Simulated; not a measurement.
# CuAu/LiH/CuAu: predicting the conductance of a thicker barrier

How it was computed: unnamed code, plane waves with PAW datasets, PBE. Interfaces are relaxed in a short slab (with D3(BJ) where the barrier is layered), set between ideal electrode layers that go on as semi-infinite leads, and the zero-bias conductance G at 300 K comes from T(E) on a typed mesh. The error is the largest of the program's estimates from energy step, mesh, the leads' potential steps and neutrality; its separate bound for narrow resonances between the energies solved isn't counted and can be far larger. The lower electrode is CuAu (L1_0 001), the upper CuAu (L1_0 001) and the barrier LiH (rock salt 001), on a net of side 2.857 Å; d is the distance between the electrodes' last planes.

The runs shown:

| planes in the barrier | d (Å) | G (S/m²) | error (%) | lead step (meV) |
| --- | --- | --- | --- | --- |
| 2 | 6.74 | 1.77e14 | 6 | 6 |
| 3 | 8.73 | 7.82e13 | 4 | 6 |
| 4 | 10.72 | 3.43e13 | 3 | 6 |
| 5 | 12.70 | 1.52e13 | 2 | 6 |

**Question.** A further run has 6 planes, d = 14.69 Å. Fit G ∝ exp(−βd) to the rows shown and predict its conductance.

**Worked fit.** Take y = ln G: 32.81, 31.99, 31.17 and 30.35. The means are d = 9.72 Å and y = 31.58; Σ(Δd Δy) = −8.14 and Σ(Δd)² = 19.74, so the slope is −0.412 Å⁻¹ (β = 0.412 Å⁻¹). At d = 14.69 Å, y = 31.58 − 0.412 × 4.97 = 29.53, or G = 6.69e12 S/m².

Check: The run gave 6.80e12 S/m², with an error estimate of 2 % and a lead step of 6 meV. The prediction is 0.984 times that, a miss under 10 %.

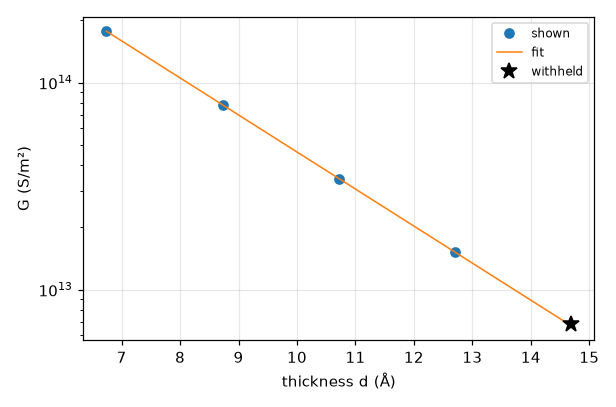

Fit and withheld run.

**Limits.** The interfaces are ideal, one cell wide, strained to a common net and relaxed from one registry with their symmetry kept. PBE's gaps are too small, so true decay constants are likely larger where the Fermi level lies deep in a gap. No spin-orbit coupling, phonons, disorder or image charges enter. The rows shown are chosen by tests on error estimates (under 100 to 120 %), lead steps (under 150 meV, though the program warns over 25), intact interfaces and, for fits, a steady trend in the rows shown; the data set holds 414 series of this kind, and not all pass.

Wall times in the study that this comes from, which may hold more runs than are used here (PBE, cutoff 420 eV), all on 4 threads of Arm Neoverse V1, shared host:

| run | formula | atoms | k-mesh | wall time |
| --- | --- | --- | --- | --- |
| cell relaxation | CuAu | 2 | 12×12×9 | 5.6 s |
| relaxation of atoms | LiCuHAu | 16 | 8×8×1 | 76 s |
| SCF and transmission | LiCu8HAu7 | 34 | 10×10×1 | 8.9 min |
| SCF and transmission | Li3Cu16H3Au14 | 36 | 10×10×1 | 15 min |
| SCF and transmission | Li2Cu8H2Au7 | 38 | 10×10×1 | 9.8 min |
| SCF and transmission | Li5Cu16H5Au14 | 40 | 10×10×1 | 17 min |
| SCF and transmission | Li3Cu8H3Au7 | 42 | 10×10×1 | 22 min |
